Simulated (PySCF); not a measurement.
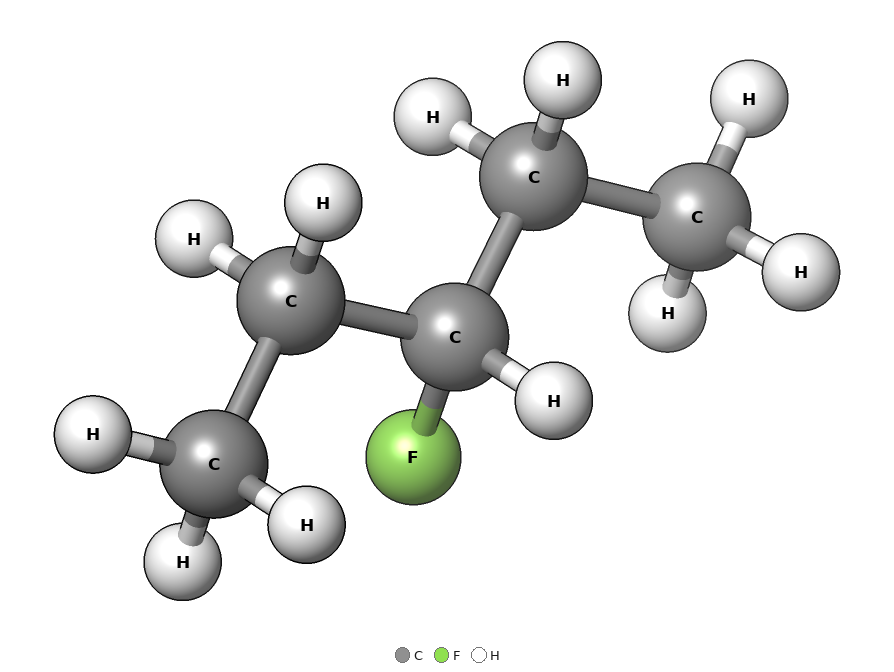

A ball-and-stick model of a molecule.

Computed geometry: PBE0-D3(BJ)/def2-SVP optimisation. No frequency run is at hand to confirm it as a minimum.

Describe the molecule.

The molecule is C₅H₁₁F. Its SMILES string is `CCC(F)CC`. It has no ring. Among its groups: C–F bond. The point group is Cs. Coordination: 5 C tetrahedral.

Run time: the PBE0-D3(BJ)/def2-SVP geometry optimisation behind this (17 atoms in its input) took 37 s (wall time) on one thread (processor not recorded).
